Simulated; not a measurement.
## Stack of 1T-SnSSe under 1T-PtSSe, shifted by two thirds of the diagonal in a perpendicular field

Wanted: the out-of-plane response of the stack of 1T-SnSSe under 1T-PtSSe, shifted by two thirds of the diagonal. A positive field points along +c.

Calculated with an electronic-structure code; plane-wave DFT, PBE-D3(BJ), built-in PAW.

## (1) Starting point

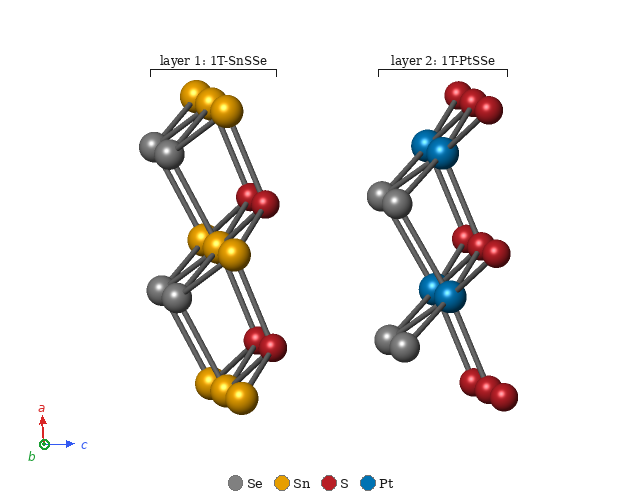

The cell as given, from the side, with the c axis across the page (selenium grey, tin orange, sulfur red, platinum blue). 2×2×1 cells are drawn. Bonds to atoms that aren't drawn are left out. Some periodic images of atoms are drawn too.

The cell holds 6 atoms: 2 Se, 1 Sn, 2 S and 1 Pt. Cell: a = 3.723 Å, b = 3.722 Å, c = 45.420 Å, α = 90.0°, β = 90.0°, γ = 120.0°. Regions: layer 1: 1T-SnSSe, 3 atoms (1 Se, 1 Sn and 1 S); layer 2: 1T-PtSSe, 3 atoms (1 Se, 1 Pt and 1 S). Vacuum lies along c.

Structure file:

```cif
data_structure
_symmetry_space_group_name_H-M 'P 1'
_symmetry_Int_Tables_number 1
_cell_length_a 3.7225
_cell_length_b 3.7225
_cell_length_c 45.4203
_cell_angle_alpha 90.000
_cell_angle_beta 90.000
_cell_angle_gamma 120.000
_cell_volume 545.07
loop_
_atom_site_label
_atom_site_type_symbol
_atom_site_fract_x
_atom_site_fract_y
_atom_site_fract_z
_atom_site_occupancy
Se1 Se 0.66667 0.33333 0.42052 1
Sn2 Sn 0.00000 0.00000 0.44591 1
S3 S 0.33333 0.66667 0.46560 1
Se4 Se 0.33333 0.66667 0.53275 1
Pt5 Pt 0.66667 0.33333 0.55979 1
S6 S 0.00000 0.00000 0.57948 1
```

## (2) Relaxing the slab

The starting cell is a guess, so the in-plane lattice and the atoms are relaxed first, with the slab cut off from its images along the normal.

input.yaml

```yaml
crystal:
  lattice:
    - [3.7225, 0.0, 0.0]
    - [-1.86125, 3.2237795656, 0.0]
    - [0.0, 0.0, 45.4202786646]
  atoms:
    - { symbol: Se, position: [0.6666666667, 0.3333333333, 0.4205170149] }
    - { symbol: Sn, position: [0.0, 0.0, 0.4459119236] }
    - { symbol: S, position: [0.3333333333, 0.6666666667, 0.4656041671] }
    - { symbol: Se, position: [0.3333333333, 0.6666666667, 0.5327547899] }
    - { symbol: Pt, position: [0.6666666667, 0.3333333333, 0.5597907415] }
    - { symbol: S, position: [0.0, 0.0, 0.5794829851] }
  periodic: [true, true, false]
kpoints:
  mp_grid: { grid: [12, 12, 1] }
hamiltonian:
  xc: pbe
  dispersion: d3bj
scf:
  occupations: { method: fermi_dirac, width: 0.05 }
  convergence: { dr2_threshold: 1.0e-09 }
relax:
  f_tol: 0.004
  max_steps: 90
  cell: {}
output:
  write_potential: true
  write_density: true
  volumetric_format: npy
```

Command:

```bash
$ dft run input.yaml --threads 2 --pin off --max-ram 4096MiB --backend cpu --events-out ev --progress --plain --runs-dir out
```

Numbers of over 12 decimals in the logs are rounded to 6 here.

The log of the run:

```text
Warning: relax.cell: scf.convergence.dr2_threshold = 1e-9 eV is looser than the 2.02334947118e-10 eV advised for a relaxation that steers and ends on the stress (1e-10 eV for each atom of the cell: 6, times the square of relax.cell.stress_2d_tol = 0.05 N/m over 17.2 Å (the atoms' height at the walk's start and 5 Å past either face), 2.904e-2 GPa, over a crystal's default 0.05). What an SCF threshold leaves in a stress goes as its square root, and in the free energy as the threshold itself, and one threshold admits the most on a small cell: [figures from the program's tests cut] Set scf.convergence.dr2_threshold to 2.02334947118e-10 eV or tighter. [rest of the remark cut]
Engine: dft, x86_64-unknown-linux-gnu
Pseudopotentials: kind: paw
Pseudopotential: Se, paw, valence charge 16, recommended cutoff 420 eV (normal), Se.paw
Pseudopotential: Sn, paw, valence charge 14, recommended cutoff 420 eV (normal), Sn.paw
Pseudopotential: S, paw, valence charge 6, recommended cutoff 420 eV (normal), S.paw
Pseudopotential: Pt, paw, valence charge 18, recommended cutoff 420 eV (normal), Pt.paw
Functional definition: PBE
  parameter kappa = 0.804
  parameter beta = 0.066725
  exchange = pbe_x(kappa = kappa, mu = beta*pi^2/3)
  correlation = pbe_c(beta = beta)
Crystal: 6 atoms, lattice volume = 545.067 Å³
Basis set: ecut = 420 eV, 10723 PW (Γ), exchange–correlation on 50×50×640 points (8 copies of the dense FFT grid, shifted against one another)
Bands: 46, of which v1, the nominal top of the filled ones, is band 38 counted from 1 (37 counted from 0)
Symmetry: 6 space group operations
Space group: P3m1 (ITA 156), of the structure as read, at distance tolerance 8.2e-5 Å
k-points: 19 of 144 (time reversal used)
Non-local potential: Se, projectors of the file, l = 0: 2, l = 1: 2, l = 2: 3, l = 3: 1
Non-local potential: Sn, projectors of the file, l = 0: 2, l = 1: 2, l = 2: 2, l = 3: 2
Non-local potential: S, projectors of the file, l = 0: 2, l = 1: 2, l = 2: 2
Non-local potential: Pt, projectors of the file, l = 0: 3, l = 1: 2, l = 2: 2, l = 3: 1
PAW form: soft (Blöchl's): semilocal exchange-correlation on the pseudo side does not see the compensation charge
PAW one-centre angular grid: Se, 590 points (default); XC on 64 Gauss nodes
PAW one-centre angular grid: Sn, 590 points (default); XC on 64 Gauss nodes
PAW one-centre angular grid: S, 110 points (default); XC on 64 Gauss nodes
PAW one-centre angular grid: Pt, 590 points (default); XC on 64 Gauss nodes
Initial density: superposition of atomic densities (neutral atoms: chi_scale 0, normalization atom), corrected by the library's trained network
Initial wavefunctions: pseudopotential atomic-orbital guess
Functional: x = pbe(κ = 0.804, μ = 0.219515), c = pbe(β = 0.066725)
SCF iter   1: F=—  HF=-31289.685440 eV  |F-HF|=—  |Δ(HF+E_count)|=         —  Δρ=2.56e-3  dr2=1.07e-1  ethr=1.77e-3  ⟨swp⟩=20.1  Hψ=6571  notcnv=0  defer=8
preconditioner: auto → Resta (q_TF=auto, 1.965 Å⁻¹)  ε∞=1.9  [insulator: Δε(μ)=0.681 eV  Ē_g=10.106 eV  σ=0.050 eV  W_gap=1.00  n_scr=46 (ndim 8)  ℏωp=9.8 eV  f_vac=0.762  D(μ)=0.00/eV (n_scr^D=0)  ε∞_Penn≈1.9  vacuum switching on, ρ_ref=7.4e-3 e/Å³]
SCF iter   2: F=—  HF=-31289.679728 eV  |F-HF|=—  |Δ(HF+E_count)|=   5.71e-3  Δρ=2.17e-3  dr2=1.69e-1  ethr=1.41e-4  ⟨swp⟩=4.6  Hψ=2157  notcnv=0  defer=33
preconditioner: auto → LDOS  [insulator: Δε(μ)=0.178 eV  Ē_g=9.970 eV  σ=0.050 eV  W_gap=0.55  n_scr=46 (ndim 8)  ℏωp=9.8 eV  f_vac=0.762  D(μ)=0.18/eV (n_scr^D=2)  ε∞_Penn≈2.0  β→1.0]
SCF iter   3: F=—  HF=-31289.678397 eV  |F-HF|=—  |Δ(HF+E_count)|=   1.33e-3  Δρ=1.79e-3  dr2=8.37e-2  ethr=1.41e-4  ⟨swp⟩=4.2  Hψ=1670  notcnv=0  defer=33
SCF iter   4: F=—  HF=-31289.665739 eV  |F-HF|=—  |Δ(HF+E_count)|=   1.27e-2  Δρ=5.19e-4  dr2=5.22e-3  ethr=1.10e-4  ⟨swp⟩=2.6  Hψ=1431  notcnv=0  defer=35
SCF iter   5: F=—  HF=-31289.664805 eV  |F-HF|=—  |Δ(HF+E_count)|=   9.34e-4  Δρ=1.57e-4  dr2=6.45e-4  ethr=6.87e-6  ⟨swp⟩=3.2  Hψ=1529  notcnv=0  defer=35
SCF iter   6: F=—  HF=-31289.664730 eV  |F-HF|=—  |Δ(HF+E_count)|=   7.46e-5  Δρ=4.43e-5  dr2=1.91e-5  ethr=8.48e-7  ⟨swp⟩=3.0  Hψ=1510  notcnv=0  defer=35
SCF iter   7: F=—  HF=-31289.664742 eV  |F-HF|=—  |Δ(HF+E_count)|=   1.16e-5  Δρ=1.63e-5  dr2=2.85e-6  ethr=2.52e-8  ⟨swp⟩=3.3  Hψ=1918  notcnv=0  defer=35
SCF iter   8: F=—  HF=-31289.664832 eV  |F-HF|=—  |Δ(HF+E_count)|=   9.01e-5  Δρ=7.70e-6  dr2=1.91e-6  ethr=3.75e-9  ⟨swp⟩=3.4  Hψ=1866  notcnv=0  defer=35
SCF iter   9: F=—  HF=-31289.664832 eV  |F-HF|=—  |Δ(HF+E_count)|=   2.00e-7  Δρ=2.88e-6  dr2=6.74e-8  ethr=2.52e-9  ⟨swp⟩=2.7  Hψ=1177  notcnv=0  defer=35
SCF iter  10: F=—  HF=-31289.664832 eV  |F-HF|=—  |Δ(HF+E_count)|=   3.62e-8  Δρ=1.30e-6  dr2=1.43e-8  ethr=8.87e-11  ⟨swp⟩=3.3  Hψ=1785  notcnv=0  defer=35
SCF iter  11: F=-31289.664832 eV  HF=-31289.664832 eV  |F-HF|=3.72e-9  |Δ(HF+E_count)|=   5.90e-9  Δρ=4.60e-7  dr2=7.34e-10  ethr=1.32e-12  ⟨swp⟩=11.6  Hψ=7744  notcnv=0
SCF 1 converged in 11 iterations: F = -31289.664832 eV  dr2 = 7.34e-10
  greatest PAW one-centre occupation: 1.000 electrons in one spin orbital (limit 2), on the Pt atom at site 4 (counted from 0), in its partial waves of l = 0
relax step   1: F+E_penalty+E_count = -31289.66483167 eV  Δ(F+E_penalty+E_count) = +0.000e0 eV  max|allowed force component| = 5.821e0 eV/Å  Δτ_max = 0.0000 Å  P = +26.813 N/m  Ω = 545.067 Å³  fix = [c, alpha, beta]  reactions: c +0.000 N/m  (11 SCF iters, accepted)
Crystal: 6 atoms, lattice volume = 554.585 Å³
Basis set: ecut = 420 eV, 10891 PW (Γ), exchange–correlation on 50×50×640 points (8 copies of the dense FFT grid, shifted against one another)
Initial density: handed on by an earlier stage of this run
Initial wavefunctions: those handed on with the density
iter 1 solved again at ethr=2.39e-4 eV; its pass at ethr=3.10e-3 eV (dr2=1.82e-1 eV) is discarded
SCF iter   1: F=—  HF=-31291.648792 eV  |F-HF|=—  |Δ(HF+E_count)|=         —  Δρ=4.53e-3  dr2=1.78e-1  ethr=2.39e-4  ⟨swp⟩=4.3  Hψ=6138  notcnv=0
preconditioner: auto → LDOS  [insulator: Δε(μ)=0.200 eV  Ē_g=9.675 eV  σ=0.050 eV  W_gap=0.72  n_scr=58 (ndim 8)  ℏωp=9.7 eV  f_vac=0.757  D(μ)=0.44/eV (n_scr^D=4)  ε∞_Penn≈2.0  β→1.0]
SCF iter   2: F=—  HF=-31291.726181 eV  |F-HF|=—  |Δ(HF+E_count)|=   7.74e-2  Δρ=5.93e-3  dr2=6.66e-1  ethr=2.35e-4  ⟨swp⟩=6.6  Hψ=2853  notcnv=0  defer=10  recentre
SCF iter   3: F=—  HF=-31291.618316 eV  |F-HF|=—  |Δ(HF+E_count)|=   1.08e-1  Δρ=1.89e-3  dr2=3.16e-2  ethr=2.35e-4  ⟨swp⟩=4.5  Hψ=1833  notcnv=0  defer=38
[...]
relax step   4: F+E_penalty+E_count = -31292.94354196 eV  Δ(F+E_penalty+E_count) = -4.217e-1 eV  max|allowed force component| = 7.612e-1 eV/Å  Δτ_max = 0.1945 Å  P = +0.302 N/m  Ω = 556.286 Å³  energy of the carried Pulay correction = -1.006e-3 eV  fix = [c, alpha, beta]  reactions: c +0.000 N/m  (11 SCF iters, accepted)
[...]
relax step   5: F+E_penalty+E_count = -31293.18780370 eV  Δ(F+E_penalty+E_count) = -2.443e-1 eV  max|allowed force component| = 3.263e-1 eV/Å  Δτ_max = 0.2000 Å  P = -1.171 N/m  Ω = 548.858 Å³  energy of the carried Pulay correction = -3.423e-4 eV  fix = [c, alpha, beta]  reactions: c -0.000 N/m  (10 SCF iters, accepted)
[...]
relax step   6: F+E_penalty+E_count = -31293.31224721 eV  Δ(F+E_penalty+E_count) = -1.244e-1 eV  max|allowed force component| = 2.163e-1 eV/Å  Δτ_max = 0.1948 Å  P = -0.444 N/m  Ω = 535.851 Å³  energy of the carried Pulay correction = +8.422e-4 eV  fix = [c, alpha, beta]  reactions: c -0.000 N/m  (11 SCF iters, accepted)
[...]
relax step   7: F+E_penalty+E_count = -31293.35045559 eV  Δ(F+E_penalty+E_count) = -3.821e-2 eV  max|allowed force component| = 7.511e-2 eV/Å  Δτ_max = 0.1939 Å  P = -0.084 N/m  Ω = 533.860 Å³  energy of the carried Pulay correction = +1.026e-3 eV  fix = [c, alpha, beta]  reactions: c -0.000 N/m  (12 SCF iters, accepted)
[...]
relax step   8: F+E_penalty+E_count = -31293.35068328 eV  Δ(F+E_penalty+E_count) = -2.277e-4 eV  max|allowed force component| = 5.374e-2 eV/Å  Δτ_max = 0.0083 Å  P = -0.185 N/m  Ω = 533.124 Å³  energy of the carried Pulay correction = +1.094e-3 eV  fix = [c, alpha, beta]  reactions: c -0.000 N/m  (9 SCF iters, accepted)
[...]
relax step   9: F+E_penalty+E_count = -31293.35089794 eV  Δ(F+E_penalty+E_count) = -2.147e-4 eV  max|allowed force component| = 1.702e-3 eV/Å  Δτ_max = 0.0045 Å  P = -0.015 N/m  Ω = 532.952 Å³  energy of the carried Pulay correction = +1.110e-3 eV  fix = [c, alpha, beta]  reactions: c -0.000 N/m  (9 SCF iters, accepted)
Initial wavefunctions: pseudopotential atomic-orbital guess (no wavefunctions were taken with the density)
iter 1 solved again at ethr=5.77e-7 eV; its pass at ethr=3.10e-3 eV (dr2=4.39e-4 eV) is discarded
SCF iter   1: F=—  HF=-31293.350247 eV  |F-HF|=—  |Δ(HF+E_count)|=         —  Δρ=1.61e-5  dr2=2.31e-7  ethr=5.77e-7  ⟨swp⟩=5.5  Hψ=9267  notcnv=0
eigensolver tolerance schedule: the retry pair's looser diagonalisation over-reported the residual by 1902.04 of it (diagonalisation noise at 0.55 of the residual, at the tolerance the schedule requests for it); recorded, not acted on — ethr = c·dr2/N_el stays at c = 1.0e-1
preconditioner: auto → LDOS  [insulator: Δε(μ)=0.333 eV  Ē_g=9.107 eV  σ=0.050 eV  W_gap=0.90  n_scr=34 (ndim 8)  ℏωp=9.9 eV  f_vac=0.723  D(μ)=0.16/eV (n_scr^D=2)  ε∞_Penn≈2.2  β→1.0]
SCF iter   2: F=—  HF=-31293.350239 eV  |F-HF|=—  |Δ(HF+E_count)|=   7.89e-6  Δρ=4.61e-6  dr2=1.53e-7  ethr=3.03e-10  ⟨swp⟩=5.2  Hψ=3049  notcnv=0
SCF iter   3: F=—  HF=-31293.350239 eV  |F-HF|=—  |Δ(HF+E_count)|=   4.59e-8  Δρ=1.87e-6  dr2=7.42e-8  ethr=2.02e-10  ⟨swp⟩=2.7  Hψ=1711  notcnv=0
SCF iter   4: F=—  HF=-31293.350239 eV  |F-HF|=—  |Δ(HF+E_count)|=   6.09e-9  Δρ=6.51e-7  dr2=7.33e-9  ethr=9.76e-11  ⟨swp⟩=2.6  Hψ=1320  notcnv=0
SCF iter   5: F=-31293.350239 eV  HF=-31293.350239 eV  |F-HF|=8.73e-10  |Δ(HF+E_count)|=  1.16e-10  Δρ=2.12e-7  dr2=5.73e-10  ethr=1.32e-12  ⟨swp⟩=14.5  Hψ=8073  notcnv=0
SCF 10 converged in 5 iterations: F = -31293.350239 eV  dr2 = 5.73e-10
relax step  10: F+E_penalty+E_count = -31293.35023920 eV  Δ(F+E_penalty+E_count) = +6.587e-4 eV  max|allowed force component| = 1.622e-3 eV/Å  Δτ_max = 0.0000 Å  P = -0.042 N/m  Ω = 532.952 Å³  fix = [c, alpha, beta]  reactions: c -0.000 N/m  stress off target by 4.19e-2 N/m on what of the cell is left free  SCF on the basis re-selected at this cell (its energy is not comparable with the rows above)  (5 SCF iters)
basis re-selected at this cell: Δ(F+E_penalty+E_count) = +6.587e-4 eV, ΔP = -0.027 N/m vs the last step (what re-selecting the basis moved, of the pressure what is left beyond the Pulay correction that the steps carried, after the strain that the cell walked since its last selection, with what the two solves' SCF thresholds leave and, on support functions, any second-order correction that the steps lacked; it is no m [...]
WARN: The output density's exchange-correlation potential varies sharply where the density is thin. Do not read a vacuum level from v_tot or v_xc, or from such a field of the output density. On a cell that repeats whose density bears no net charge and no dipole along the vacuum's axis use v_es (v_loc + v_h of the components); under efield.dipole_correction with no amplitude use v_es + v_field, which holds any externa [...]
SCF converged after 5 iterations
Free energy (F): -31293.350239 eV
Harris-Foulkes:  -31293.350239 eV  (|F-HF|=8.73e-10)
Internal energy: -31293.348209 eV  (E = F + TS)
E sigma→0 (E₀):  -31293.349224 eV
Entropy (-TS):   -0.002030 eV (-0.338 meV/atom)
Fermi energy:    -5.606964 eV
--- Per-component energies (eV) ---
  E_band       = -2315.586651
  E_kinetic    = 1273.543273
  E_local      = -339810.512213  (includes V_loc(G=0)·N_el)
  E_nonlocal   = -965.677982
  E_hartree    = 169089.765741
  E_xc         = -1044.706509
  E_vxc        = -767.566498  (∫ρ·V_xc dr)
  E_paw        = -18619.102334  (= ΣΔE_a)
  E_vpaw       = -224.910038  (= ΣTr[D̂ρ^β])
  E_aug_tail   = -0.000987  (compensation charges beyond the density's cutoff)
  E_ewald      = 158785.133989
  E_disp       = -1.791188  (pairwise vdW)
  E_smearing   = -0.002030  (= −TS)
  E_closure    = 0.000000  (closes the sum)
  Σ components = -31293.350239   (vs F -31293.350239, Δ=0.00e0)
--- Forces (eV/Å), atoms counted from 1 ---
  atom   1  Se     0.00000000     0.00000000    -0.00135660
  atom   2  Sn    -0.00000000     0.00000000     0.00010824
  atom   3  S     -0.00000000    -0.00000000     0.00147890
  atom   4  Se    -0.00000000     0.00000000     0.00162149
  atom   5  Pt     0.00000000     0.00000000    -0.00098886
  atom   6  S      0.00000000     0.00000000    -0.00086768
  max |Σ_I F_I| component: 4.51e-6 eV/Å
--- 2D stress c σ (N/m, compression-positive) ---
       -0.041939      -0.000000      -0.000000
       -0.000000      -0.041939      -0.000000
       -0.000000      -0.000000      -0.000000
  P = ½ c Tr σ = -0.0419 N/m
--- Band table (eV; the first three rows and the last of 19) ---
  k-point 0: bands = [... 34 lower, -6.2804, -6.2804, -6.0698, -6.0698, -4.4208, -2.9020, -2.8375, -2.8375, ... 4 higher]
  k-point 1: bands = [... 34 lower, -6.3117, -6.2698, -6.0514, -5.9400, -4.1013, -3.2885, -2.9512, -2.4589, ... 4 higher]
  k-point 2: bands = [... 34 lower, -6.4128, -6.1080, -6.0873, -5.8643, -4.0663, -3.8971, -3.1594, -2.1978, ... 4 higher]
  k-point 18: bands = [... 34 lower, -7.6651, -7.4287, -6.8205, -6.6257, -4.5313, -4.1337, -3.7077, -1.1379, ... 4 higher]
  the weakly bound empty levels are not read free of the cell's end (no_gap_told)
--- Relaxed structure (9 steps of the walk, 9 accepted, 1 SCFs on fresh bases) ---
  F+E_penalty+E_count = -31293.35023920 eV   max|allowed force component| = 1.622e-3 eV/Å   (the final SCF, on the basis selected at the relaxed cell)
  cell:  # Å, volume = 532.9519 Å³
    - [3.680898, -1.539581181862468e-18, 0]
    - [-1.840449, 3.187751, 0]
    - [0, 0, 45.4202786646]
  atoms:
    - { symbol: Se, position: [0.666667, 0.333333, 0.395039] }
    - { symbol: Sn, position: [-1.9943467056259998e-17, 0, 0.431190] }
    - { symbol: S, position: [0.333333, 0.666667, 0.463899] }
    - { symbol: Se, position: [0.333333, 0.666667, 0.543296] }
    - { symbol: Pt, position: [0.666667, 0.333333, 0.572235] }
    - { symbol: S, position: [2.5629728198172898e-17, 0, 0.598403] }
```

Wall time 9.1 min (2 threads of Intel Xeon at 2.50GHz (Skylake/Cascade Lake), shared host); peak memory 0.98 GiB; 18 min of CPU time.

The steps of the relaxation:

```csv
step,energy less that of the first step (eV),largest force component (eV/Å),volume (Å³)
1,0.0000,5.8206,545.07
2,-1.9497,3.0712,554.59
3,-2.8570,1.6462,557.08
4,-3.2787,0.7612,556.29
5,-3.5230,0.3263,548.86
6,-3.6474,0.2163,535.85
7,-3.6856,0.0751,533.86
8,-3.6859,0.0537,533.12
9,-3.6861,0.0017,532.95
10*,-3.6854,0.0016,532.95
```

Relaxation steps marked * repeat the geometry before them on a plane-wave basis chosen anew for their cell, so energy and pressure can jump there.

Forces are held to the 6 operations that the run works with; a distortion that breaks them can't arise in this run.

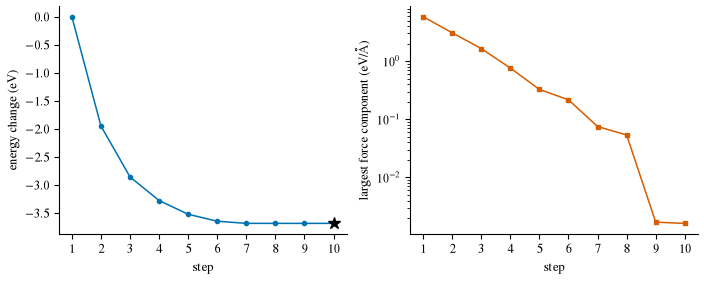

Energy and largest force along the relaxation. Stars mark steps on a basis chosen anew.

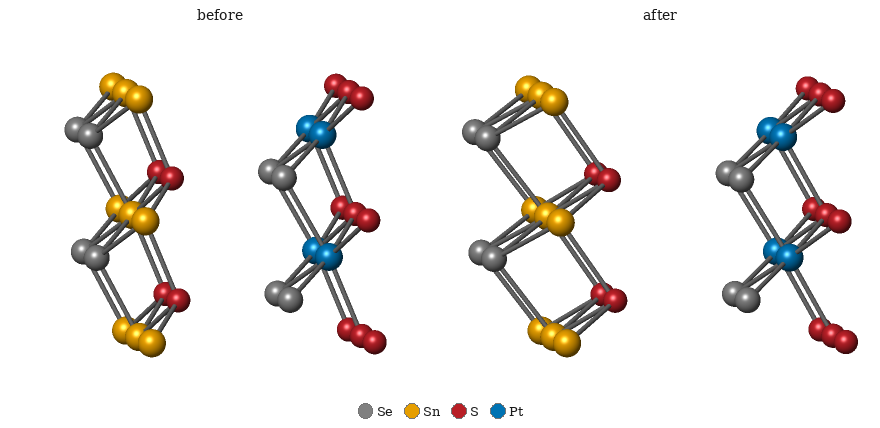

The structure before and after the relaxation, drawn at the same scale. Bonds to atoms that aren't drawn are left out.

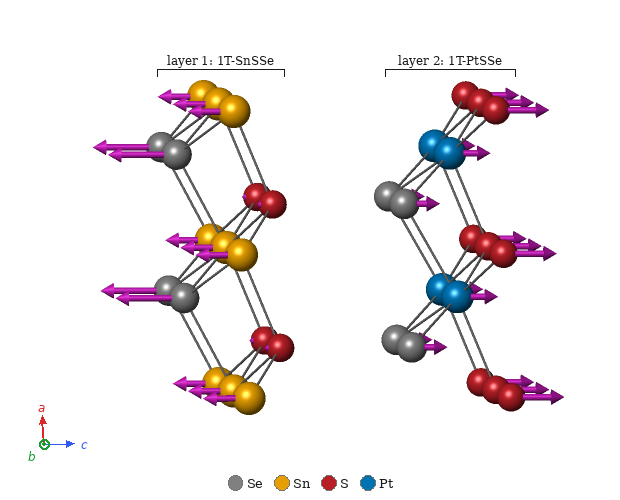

Displacements in the relaxation, exaggerated, measured against the changing cell; the longest in the cell stands for 1.16 Å. Bonds to atoms that aren't drawn are left out. 2×2×1 cells are drawn. Some periodic images of atoms are drawn too.

```csv
cell as run,before,after,change
a (Å),3.723,3.681,-1.1 %
b (Å),3.722,3.681,-1.1 %
```

The atoms that moved most (Å, along periodic axes as changes of fractional coordinates times the final cell, across vacuum about the mean position):

```csv
atom,dx,dy,dz,length
Se1,0.000,0.000,-1.157,1.157
S6,0.000,0.000,0.859,0.859
Sn2,0.000,0.000,-0.669,0.669
Pt5,0.000,0.000,0.565,0.565
Se4,0.000,0.000,0.479,0.479
S3,0.000,0.000,-0.077,0.077
```

Final coordinates:

```xyz
6
Lattice="3.6809 0.0000 0.0000 -1.8404 3.1878 0.0000 0.0000 0.0000 45.4203" Properties=species:S:1:pos:R:3
Se    1.8404    1.0626   17.9428
Sn    0.0000    0.0000   19.5848
S     0.0000    2.1252   21.0704
Se    0.0000    2.1252   24.6766
Pt    1.8404    1.0626   25.9911
S     0.0000    0.0000   27.1796
```

Numbers from this step:

```yaml
energy_at_zero_smearing: -31293.3492 eV
```

The lattice constant a goes from 3.723 to 3.681 Å.

(Part 1 of 2 ends here.)

[Logs are printed without paths, hosts, clocks, repeated set-up lines and the standing remarks that a program may print on its own settings, such as how far it seeks lower states.]

[Hosts, paths, dates, database ids (printed as entryN), source tags and the programs' standing remarks are cut or masked in the printed files.]

[Maps of the electrostatic potential energy from the program leave out the sawtooth potential of an applied field or a dipole correction, so their vacuum need not be flat; planar profiles and work functions include it.]
